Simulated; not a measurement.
GeH₄O···NH₃

The calculation's input:

```
crystal:
  periodic: [false, false, false]
  atoms:
    - { symbol: Ge, position_ang: [-0.646101, 0.786823, -0.777579] }
    - { symbol: O, position_ang: [-0.167453, 1.263424, 0.940689] }
    - { symbol: H, position_ang: [-0.194347, -0.575222, -1.348527] }
    - { symbol: H, position_ang: [-2.207695, 0.809118, -0.804764] }
    - { symbol: H, position_ang: [-0.050748, 1.939275, -1.625959] }
    - { symbol: H, position_ang: [1.177364, -0.550722, 1.110242] }
    - { symbol: "N", position_ang: [1.170729, -1.472068, 0.66654] }
    - { symbol: H, position_ang: [-0.825778, 0.903864, 1.564133] }
    - { symbol: H, position_ang: [0.189865, -1.746532, 0.552212] }
    - { symbol: H, position_ang: [1.554165, -1.35806, -0.277088] }
basis:
  gaussian: { orbitals: def2-SVP }
hamiltonian:
  xc: revpbe
relax:
  f_tol: 0.03
  max_steps: 50
output:
  orbitals: {}
```

Launched as:

```sh
dft run input.yaml --threads 2 --pin off --max-ram 3072MiB --backend cpu --events-out ev --progress --plain --runs-dir out
```

The fields are those of the relaxed geometry.

These are results of an electronic-structure code, RKS revPBE/def2-SVP, not measurements.

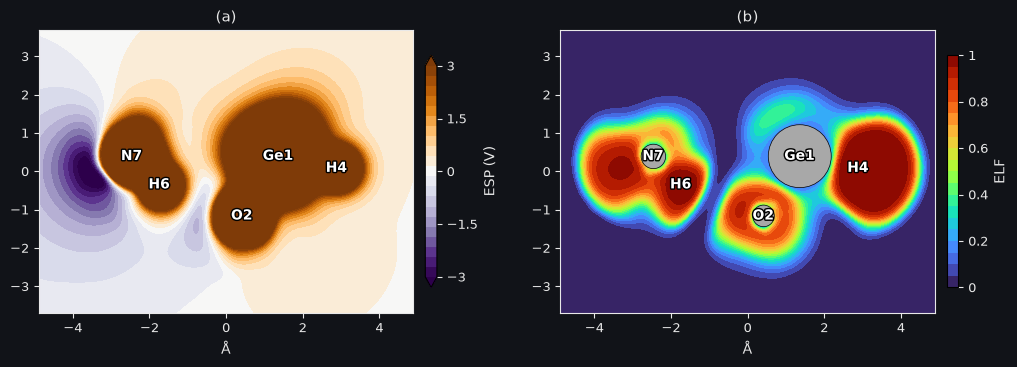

Figure 1. (a) molecular electrostatic potential; (b) ELF on the plane of atoms O2, Ge1 and H4. Grey discs cover the atomic cores in the ELF map.

### Interpret the plot.

Atoms in the plane: Ge, O, H and N. O2···H6 (2.30 Å): the ELF dips to about 0.05 between them; by its geometry a hydrogen bond between the two molecules, with no shared pair. Ge–O (1.82 Å): the ELF peaks at about 0.85 in the valence shell of O, 0.6 Å from its nucleus, and is about 0.35 at the midpoint. N–H (1.03 Å): the ELF climbs to about 1 towards the hydrogen, as it does in any bond to H: an ordinary covalent bond to hydrogen. Ge–H (1.56 Å): the ELF climbs to about 1 towards the hydrogen. The ELF also peaks beside N7, away from the bonds: lone-pair regions. Outside the dense part of the complex the potential is most negative (−3.5 V) near N7.

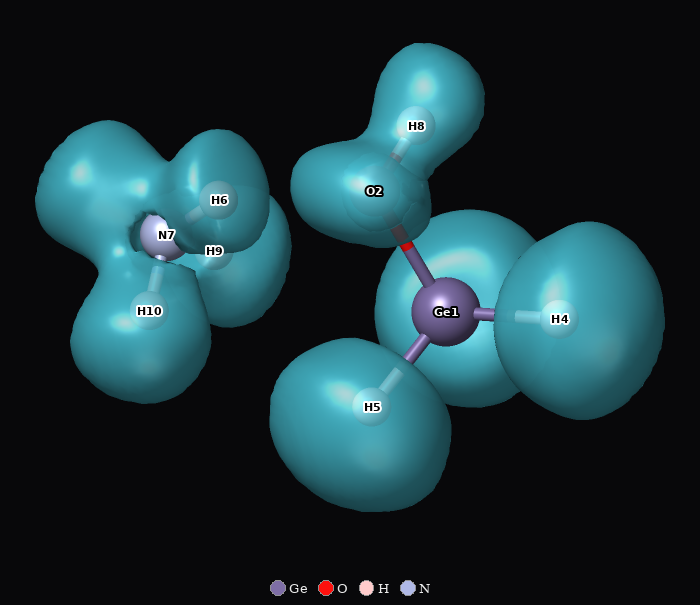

Figure 2. Isosurface of the ELF at 0.75 (cyan), seen at a tilt. Only the valence region is drawn (cores and ρ < 0.01 e/Å³ removed).

### What do the ELF domains correspond to?

At this value the surface marks out three regions around hydrogen nuclei, one joined region spread over several atoms (H, N), in which their bonds and any lone pairs are merged and one joined region spread over several atoms (H, O), in which their bonds and any lone pairs are merged.

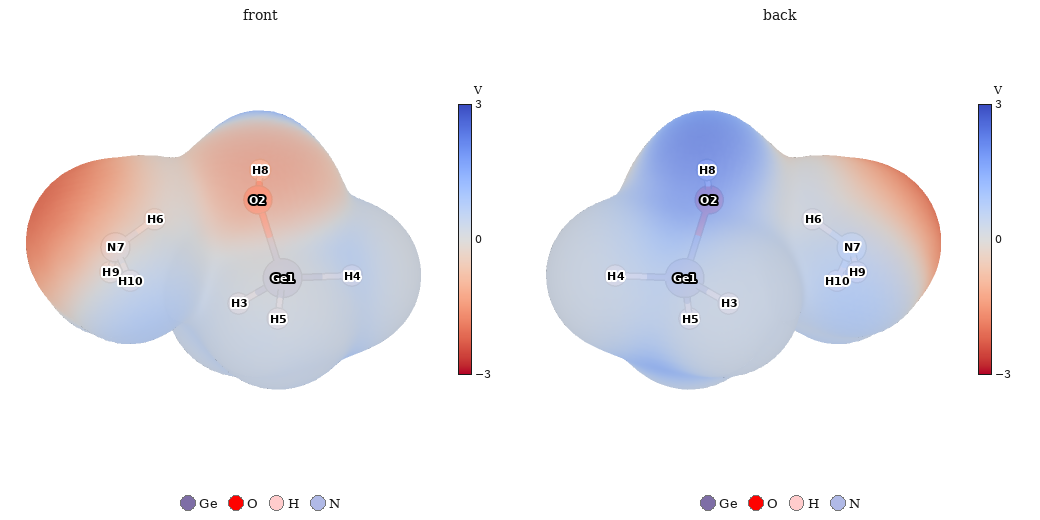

Figure 3. The molecular electrostatic potential painted on the density surface at 0.001 e/bohr³, seen from the front and from behind; red is negative and blue positive.

### Where is the surface potential most negative and most positive?

The most negative region (about −2.0 V) lies over N7, the most positive (about +1.9 V) over H8. N7 is a likely acceptor of a hydrogen bond.

Time and hardware: the revPBE/def2-SVP relaxation behind this (10 atoms in its input) took 30 s on 2 threads of Intel Xeon at 2.6 GHz (Ice Lake), with a peak memory of 0.15 GiB. The host was shared with other jobs. The program was a development build.
